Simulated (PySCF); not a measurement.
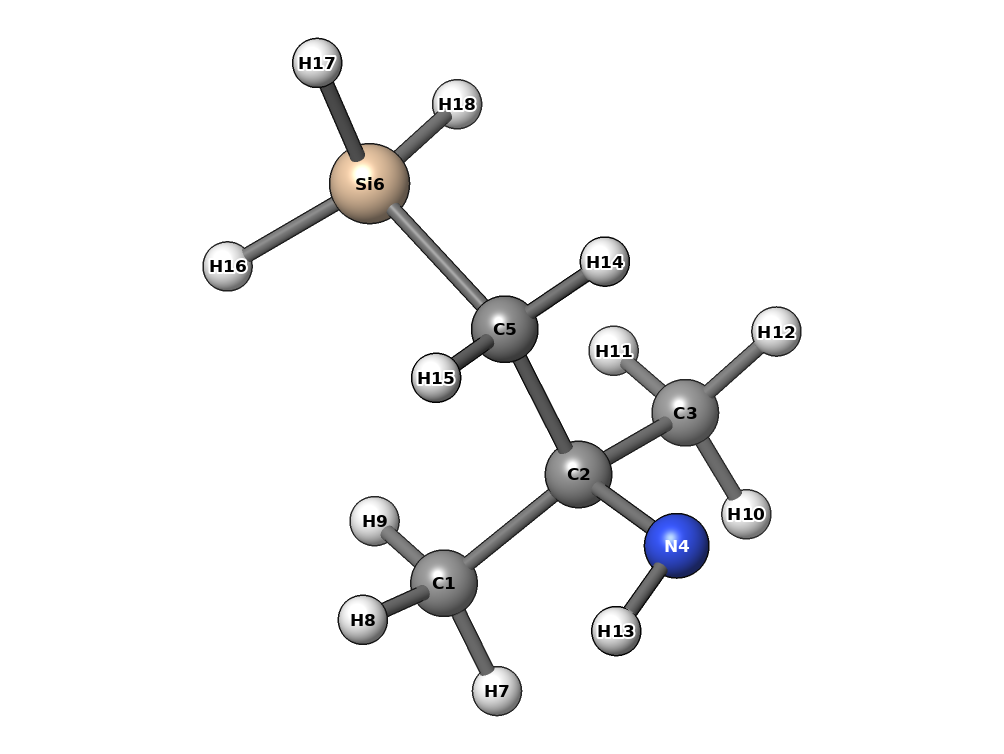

Charge 0, doublet. Computed geometry: GFN2-xTB optimisation. No frequency run is at hand to confirm it as a minimum. Computed with UKS B3LYP, pcH-1 on C H N Si, non-relativistic (PySCF 2.14.0). Fermi-contact and spin-dipolar terms alone, no spin-orbit part.

Question. Which nucleus has the largest dipolar (anisotropic) hyperfine coupling?

Answer. 14N at N4: principal values −43.2, −42.3, 85.5 MHz.

List the isotropic and dipolar parts for the nuclei with the largest dipolar parts, one of each equivalent set.

| atom | isotope | a_iso (MHz) | dipolar part (MHz) |
| --- | --- | --- | --- |
| N4 | 14N | 30.9 | −43.2, −42.3, 85.5 |
| H13 | 1H | −57.4 | −51.7, −8.8, 60.5 |
| C5 | 13C | 87.8 | −9.1, −9.0, 18.2 |
| H14 | 1H | 0.7 | −8.4, −3.0, 11.4 |
| H15 | 1H | −1.6 | −8.0, −3.2, 11.2 |
| Si6 | 29Si | −35.9 | −9.7, 4.6, 5.1 |
| H10 | 1H | −2.6 | −4.4, −3.0, 7.4 |
| H7 | 1H | −2.5 | −4.1, −2.8, 6.9 |

The geometry is semi-empirical. Around Si such bond lengths and angles can be off by a tenth of an ångström or more and by several degrees, and values that hang on the shape move with them.

Timing: the PySCF run behind this (18 atoms in its input) took 65 s of wall time on one thread of Arm Neoverse V2, with a peak memory of 0.97 GiB. The host was shared with other jobs.
